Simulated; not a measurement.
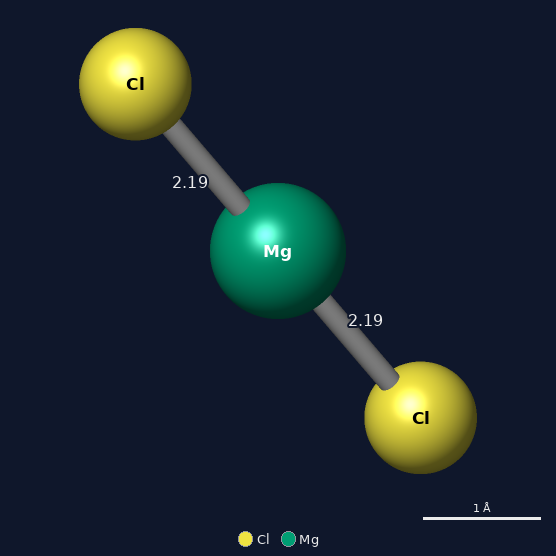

State: neutral, triplet. Geometry: a fixed input geometry, not necessarily a minimum. Basis: def2-SVP. Computed at fixed atoms with the program. R, U and RO name restricted, unrestricted and restricted open-shell orbitals; core potentials come with def2 and Stuttgart sets past Kr, some runs use density fitting (about 1 meV), and each entry rests on the lowest determinant that the runs found.

```xyz
3
charge 0, multiplicity 3
Cl   -0.1153    0.8304    2.0264
Mg    0.0000    0.0000    0.0000
Cl    0.1153   -0.8304   -2.0264
```

Give total energies (hartree), correlation energies and ⟨S²⟩ of the determinant for U-MP2 (11 frozen); UHF.

```tsv
method	energy (Eh)	correlation (mEh)	⟨S²⟩
UHF	-1118.2079	–	2.01
U-MP2 (11 frozen)	-1118.4823	-274.4	2.01
```

The spin state was imposed, and no run here compares it with a lower spin, which may lie lower.
